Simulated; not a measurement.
# Pt on the B site in BN: how the atoms around it move

Pt on the B site in BN, a crystal with space group F4̄3m: charge state −1, in a supercell of 128 atoms. The atoms were relaxed with r²SCAN.

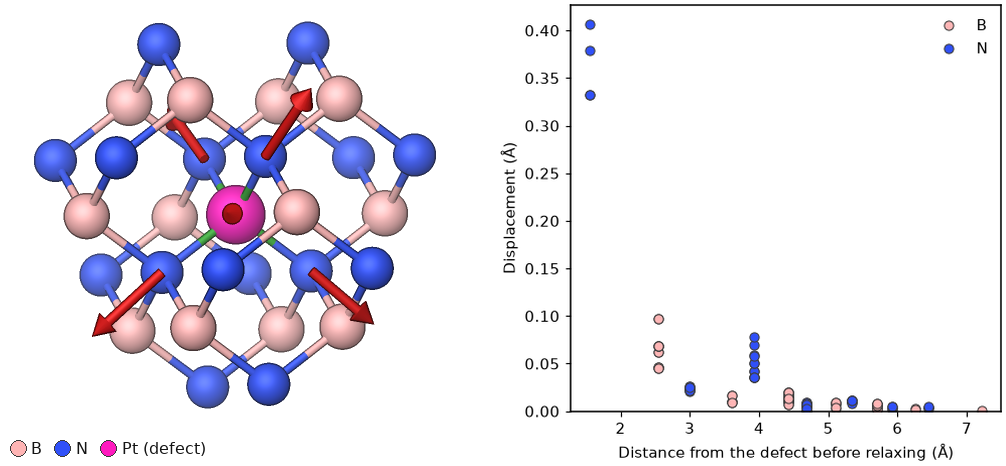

Left: the surroundings of the defect before relaxing, with arrows 4 times as long as the displacements. Right: how far each other atom moves.

The nearest neighbours of the Pt atom are four N. Their distance from it grows from 1.56 to 1.92 Å on average. They don't all do so alike: afterwards they lie between 1.89 and 1.95 Å away. Pt itself leaves the site's centre by 0.11 Å. The largest displacement of another atom is 0.41 Å; beyond 5.1 Å, half the shortest distance between a defect and its periodic image, no atom moves by more than 0.02 Å.

Measured cost: 7 min on 4 threads of Arm Neoverse V1, shared host (relaxation of atoms, r2SCAN, B63PtN64, 128 atoms, charge -1, k-mesh 1×1×1, cutoff 500 eV).
